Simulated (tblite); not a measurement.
C6H17PSi: geometry relaxation (part 1 of 2)

System: C6H17PSi, SMILES C[SiH2]P(C)C(C)(C)C.
Method: GFN2-xTB geometry optimisation, gas phase (tblite 0.8.0).

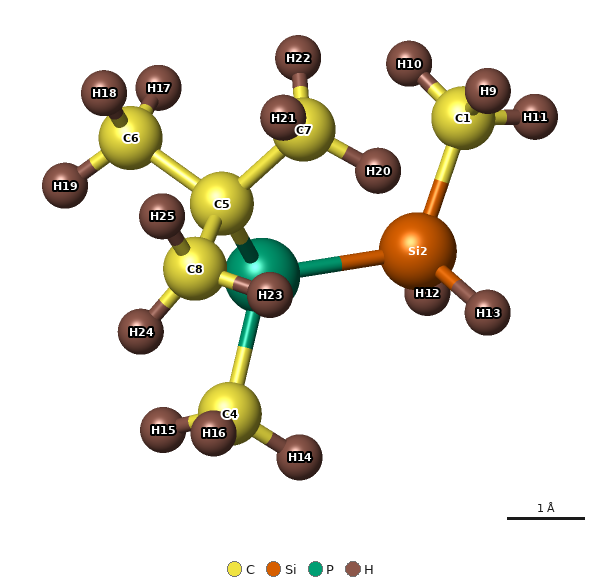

The starting structure (ball-and-stick view, seen at a tilt; atoms are numbered from 1 in the order of the input).

The input:
```
{"job": {"kind": "relax", "xc": "GFN2-xTB", "basis": "xTB"}, "charge": 0, "multiplicity": 1}
C      2.595100     1.700100     0.229700
Si     2.327800    -0.104000     0.028400
P      0.411700    -0.726700    -0.748900
C      0.216600    -2.569900    -0.757400
C     -1.063600     0.113800    -0.025000
C     -1.812300     0.792000    -1.156700
C     -0.704600     1.219600     0.965900
C     -1.988300    -0.790800     0.724100
H      2.144100     2.087500     1.171600
H      2.280000     2.306300    -0.639400
H      3.690100     1.861800     0.365000
H      3.372400    -0.608400    -0.890900
H      2.554500    -0.773800     1.335700
H      1.187800    -2.995900    -0.383000
H      0.009400    -2.897500    -1.796400
H     -0.613600    -2.865700    -0.044500
H     -1.075300     1.502500    -1.614900
H     -2.701600     1.310100    -0.769500
H     -2.174400     0.055300    -1.897600
H      0.139300     0.830400     1.580100
H     -1.628800     1.321400     1.614900
H     -0.509400     2.137800     0.417700
H     -1.493100    -0.991900     1.710200
H     -2.276900    -1.704500     0.164300
H     -2.897900    -0.185200     0.983100
```

The first line tells a small driver script what to run in tblite; the rest is the geometry in Å.

Command:
```bash
OMP_NUM_THREADS=1 python <driver script> task.json out
```

What the program printed:
```
step      E/eV     max force
  0    -699.60863    2.393
  1    -699.97176    1.938
  2    -700.18059    1.169
  3    -700.28363    0.727
  4    -700.38055    0.424
  5    -700.41056    0.319
  6    -700.43346    0.367
  7    -700.45345    0.381
  8    -700.47694    0.403
  9    -700.49679    0.285
 10    -700.51103    0.283
 11    -700.52274    0.265
 12    -700.53701    0.290
 13    -700.55398    0.289
 14    -700.57216    0.292
 15    -700.58964    0.243
 16    -700.60545    0.304
 17    -700.61842    0.267
 18    -700.62762    0.163
 19    -700.63418    0.166
 20    -700.64037    0.248
 21    -700.64751    0.236
 22    -700.65541    0.227
 23    -700.66308    0.198
 24    -700.67002    0.196
 25    -700.67665    0.198
 26    -700.68300    0.201
 27    -700.68907    0.192
 28    -700.69568    0.174
 29    -700.70367    0.245
 30    -700.71268    0.280
 31    -700.72126    0.206
 32    -700.72783    0.189
 33    -700.73226    0.126
 34    -700.73564    0.136
 35    -700.73875    0.137
 36    -700.74145    0.198
 37    -700.74435    0.239
 38    -700.74823    0.193
 39    -700.75825    0.234
 40    -700.76300    0.229
 41    -700.77056    0.193
 42    -700.77583    0.281
 43    -700.78203    0.331
 44    -700.78668    0.272
 45    -700.79097    0.150
 46    -700.79519    0.143
 47    -700.79884    0.170
 48    -700.80364    0.181
 49    -700.80733    0.121
 50    -700.80942    0.110
 51    -700.81148    0.127
 52    -700.81392    0.122
 53    -700.81996    0.109
 54    -700.82144    0.088
 55    -700.82351    0.084
 56    -700.82467    0.086
 57    -700.82619    0.076
 58    -700.82769    0.092
 59    -700.82924    0.073
 60    -700.83071    0.084
 61    -700.83209    0.078
 62    -700.83331    0.059
 63    -700.83400    0.046
 64    -700.83444    0.036
 65    -700.83481    0.037
 66    -700.83520    0.045
 67    -700.83559    0.045
 68    -700.83600    0.039
 69    -700.83649    0.055
 70    -700.83713    0.067
 71    -700.83788    0.060
 72    -700.83859    0.050
 73    -700.83926    0.057
 74    -700.84008    0.061
 75    -700.84133    0.085
 76    -700.84295    0.101
 77    -700.84440    0.077
 78    -700.84546    0.083
 79    -700.84643    0.090
 80    -700.84760    0.113
 81    -700.84925    0.124
 82    -700.85157    0.102
 83    -700.85461    0.117
 84    -700.85822    0.127
 85    -700.86196    0.118
 86    -700.86531    0.113
 87    -700.86851    0.118
 88    -700.87222    0.135
 89    -700.87469    0.213
 90    -700.87973    0.152
 91    -700.88391    0.126
 92    -700.89415    0.161
 93    -700.89958    0.200
 94    -700.90958    0.224
 95    -700.91552    0.160
 96    -700.91752    0.174
 97    -700.92118    0.119
 98    -700.92301    0.135
 99    -700.92590    0.091
100    -700.92768    0.076
101    -700.92870    0.079
102    -700.93000    0.067
103    -700.93098    0.071
104    -700.93219    0.080
105    -700.93358    0.086
106    -700.93534    0.103
107    -700.93746    0.098
108    -700.94002    0.110
109    -700.94262    0.125
110    -700.94469    0.097
111    -700.94593    0.059
112    -700.94663    0.050
113    -700.94719    0.049
114    -700.94784    0.051
115    -700.94868    0.050
116    -700.94933    0.052
117    -700.95020    0.060
118    -700.95110    0.065
119    -700.95211    0.075
120    -700.95322    0.075
121    -700.95444    0.065
122    -700.95548    0.067
123    -700.95619    0.059
124    -700.95678    0.052
125    -700.95746    0.051
126    -700.95827    0.057
127    -700.95898    0.063
128    -700.95939    0.038
129    -700.95967    0.046
130    -700.95997    0.043
131    -700.96040    0.065
132    -700.96093    0.071
133    -700.96131    0.053
134    -700.96160    0.033
135    -700.96184    0.033
136    -700.96203    0.028
137    -700.96217    0.025
138    -700.96229    0.021
139    -700.96238    0.019
140    -700.96245    0.017
141    -700.96251    0.014
142    -700.96257    0.015
143    -700.96263    0.015
144    -700.96268    0.013
145    -700.96272    0.011
146    -700.96275    0.011
147    -700.96278    0.011
148    -700.96281    0.014
149    -700.96284    0.012
150    -700.96287    0.012
151    -700.96290    0.013
152    -700.96292    0.012
153    -700.96294    0.009
```

Trajectory as extended XYZ (Å, eV, eV/Å), 9 of the 154 frames kept, from step=0 to step=153:
```
25
Properties=species:S:1:pos:R:3:forces:R:3 step=0 energy=-699.60863
C     2.5951    1.7001    0.2297    0.7220   1.8900   0.6320
Si    2.3278   -0.1040    0.0284    0.6270  -1.7250   0.8590
P     0.4117   -0.7267   -0.7489   -0.0650   0.0360  -2.3920
C     0.2166   -2.5699   -0.7574   -0.0030  -0.4320   1.2140
C    -1.0636    0.1138   -0.0250   -0.6360   0.5160   0.2980
C    -1.8123    0.7920   -1.1567    0.1200   0.1830  -0.8530
C    -0.7046    1.2196    0.9659   -0.3940  -0.6760   0.8480
C    -1.9883   -0.7908    0.7241   -0.7480  -0.4050   1.2550
H     2.1441    2.0875    1.1716    0.1390  -0.1040  -0.9110
H     2.2800    2.3063   -0.6394    0.0710  -0.3040   0.6540
H     3.6901    1.8618    0.3650   -0.7470  -0.0220  -0.2330
H     3.3724   -0.6084   -0.8909   -0.3080  -0.0350   0.0070
H     2.5545   -0.7738    1.3357    0.2530   0.1250  -0.0030
H     1.1878   -2.9959   -0.3830   -0.9460   0.2280  -0.4800
H     0.0094   -2.8975   -1.7964    0.1030   0.1250   0.7920
H    -0.6136   -2.8657   -0.0445    1.0000   0.0790  -0.9150
H    -1.0753    1.5025   -1.6149   -1.0380  -0.5210  -0.0030
H    -2.7016    1.3101   -0.7695    0.4210   0.0810  -0.1790
H    -2.1744    0.0553   -1.8976    0.3690   0.4240   0.1880
H     0.1393    0.8304    1.5801   -0.5650   0.8600  -0.2040
H    -1.6288    1.3214    1.6149    1.2740   0.4740  -0.5090
H    -0.5094    2.1378    0.4177    0.3310  -0.0080   0.5260
H    -1.4931   -0.9919    1.7102   -0.5370  -0.5570  -0.8200
H    -2.2769   -1.7045    0.1643    0.1030   0.5980   0.5800
H    -2.8979   -0.1852    0.9831    0.4520  -0.8300  -0.3500
25
Properties=species:S:1:pos:R:3:forces:R:3 step=19 energy=-700.63418
C     2.6089    1.6700    0.2666    0.0230   0.0040  -0.0220
Si    2.2812   -0.1986    0.1456    0.0070   0.0960  -0.0470
P     0.3865   -0.5797   -0.9853   -0.0180  -0.0450   0.0630
C     0.2874   -2.4185   -0.7059    0.0030  -0.0010  -0.0030
C    -1.1138    0.1647   -0.0287    0.0800  -0.1180  -0.0850
C    -1.9269    0.8087   -1.1560    0.0430   0.0150   0.0620
C    -0.6367    1.2218    0.9660   -0.0600  -0.0750  -0.1170
C    -1.9904   -0.8564    0.6861    0.0300  -0.0020  -0.0320
H     2.1452    2.1339    1.1304    0.0140  -0.0490   0.0270
H     2.2359    2.1781   -0.6174    0.0210   0.0050  -0.0280
H     3.6739    1.8606    0.3312    0.0460  -0.0160  -0.0130
H     3.2325   -0.7851   -0.8151    0.0360  -0.0010   0.0510
H     2.5585   -0.8276    1.4487   -0.0900   0.0090   0.0330
H     1.2666   -2.7881   -0.4171    0.0380  -0.0160  -0.0150
H     0.0011   -2.9112   -1.6331   -0.0570   0.0470  -0.0440
H    -0.4364   -2.6740    0.0582    0.0810  -0.0480   0.0890
H    -1.2869    1.5030   -1.6985   -0.1130   0.0320  -0.0750
H    -2.7932    1.3479   -0.7734    0.0140  -0.0310   0.0060
H    -2.2615    0.0313   -1.8456   -0.0230   0.1510   0.0220
H     0.1072    0.7970    1.6425   -0.1270   0.0980   0.0030
H    -1.4786    1.5863    1.5570    0.0410   0.0220  -0.0540
H    -0.2000    2.0597    0.4252    0.0280  -0.0170   0.1200
H    -1.4925   -1.2670    1.5628    0.0170  -0.0570  -0.0290
H    -2.2684   -1.6574    0.0045   -0.0680  -0.0420   0.0680
H    -2.9106   -0.3751    1.0178    0.0330   0.0380   0.0210
25
Properties=species:S:1:pos:R:3:forces:R:3 step=38 energy=-700.74823
C     2.6825    1.6696    0.2509   -0.0090   0.0230  -0.0040
Si    2.2378   -0.1740    0.1790   -0.1800  -0.0380  -0.0420
P     0.3917   -0.5813   -1.0571   -0.0470   0.1270   0.1370
C     0.3492   -2.4089   -0.7114    0.0090   0.0110   0.0450
C    -1.1228    0.1479   -0.0970    0.1080  -0.0230   0.0240
C    -2.0071    0.8413   -1.1380    0.0610  -0.0500   0.0070
C    -0.6672    1.2029    0.9098   -0.0020   0.0370   0.0310
C    -1.9552   -0.8973    0.6373    0.0140   0.0050   0.0160
H     2.2690    2.1524    1.1302    0.0210   0.0120  -0.0020
H     2.3137    2.1950   -0.6245    0.0200   0.0220  -0.0180
H     3.7596    1.7965    0.2830   -0.0160  -0.0140   0.0080
H     3.2789   -0.8729   -0.5873    0.0260  -0.0380  -0.0370
H     2.2752   -0.7382    1.5378   -0.0170   0.0030   0.0620
H     1.3772   -2.7646   -0.7176    0.0140  -0.0020  -0.1260
H    -0.2016   -2.9334   -1.4927   -0.0460   0.0850   0.0790
H    -0.0779   -2.6385    0.2600   -0.0180  -0.0120  -0.0200
H    -1.4324    1.5877   -1.6847   -0.0380  -0.0310  -0.0100
H    -2.8415    1.3365   -0.6396    0.0150  -0.0050  -0.0730
H    -2.4074    0.1200   -1.8471    0.0320   0.0060  -0.0400
H    -0.1280    0.7450    1.7398    0.0400   0.0650  -0.0780
H    -1.5428    1.7132    1.3174    0.0490  -0.0240   0.0140
H    -0.0386    1.9537    0.4327   -0.0300  -0.0800   0.0440
H    -1.3739   -1.3951    1.4132   -0.0410  -0.0180  -0.0480
H    -2.3575   -1.6354   -0.0553    0.0510  -0.0240   0.0660
H    -2.7919   -0.3980    1.1279   -0.0130  -0.0360  -0.0330
25
Properties=species:S:1:pos:R:3:forces:R:3 step=57 energy=-700.82619
C     2.7409    1.6654    0.2543   -0.0390  -0.0100  -0.0240
Si    2.1946   -0.1548    0.2656   -0.0070  -0.0680   0.0240
P     0.3957   -0.5169   -1.0286    0.0630   0.0030  -0.0100
C     0.3241   -2.3504   -0.7615    0.0300   0.0590  -0.0370
C    -1.1254    0.1460   -0.0789   -0.0220   0.0260   0.0070
C    -1.9989    0.7934   -1.1587    0.0040  -0.0180   0.0090
C    -0.6916    1.2209    0.9155   -0.0070   0.0020   0.0120
C    -1.9247   -0.9300    0.6502    0.0150   0.0140  -0.0030
H     2.3522    2.2098    1.1074   -0.0340   0.0190   0.0190
H     2.3969    2.1624   -0.6461   -0.0020   0.0580  -0.0460
H     3.8211    1.7525    0.2836    0.0140  -0.0720   0.0020
H     3.2126   -0.9628   -0.4226    0.0410  -0.0120   0.0480
H     2.1090   -0.6189    1.6632    0.0430  -0.0210  -0.0130
H     1.2260   -2.7665   -1.2083   -0.0210   0.0140   0.0000
H    -0.5383   -2.7667   -1.2762   -0.0170  -0.0120  -0.0230
H     0.2921   -2.6204    0.2896   -0.0100  -0.0160   0.0370
H    -1.4284    1.5611   -1.6808   -0.0530  -0.0070  -0.0020
H    -2.8869    1.2521   -0.7226    0.0250  -0.0340  -0.0140
H    -2.3100    0.0465   -1.8879   -0.0230   0.0300   0.0010
H    -0.1283    0.7818    1.7361    0.0180   0.0180   0.0210
H    -1.5625    1.7247    1.3345   -0.0370  -0.0150  -0.0110
H    -0.0734    1.9688    0.4245   -0.0110   0.0130  -0.0070
H    -1.3329   -1.4022    1.4321    0.0020   0.0070  -0.0010
H    -2.2770   -1.6974   -0.0358    0.0160   0.0150   0.0040
H    -2.7978   -0.4744    1.1179    0.0140   0.0080   0.0050
```

The GFN2-xTB geometry optimisation behind this (25 atoms in its input) needed 1.7 s of wall time on one thread of Arm Neoverse V1, with a peak memory of 0.18 GiB. The host was shared with other jobs.
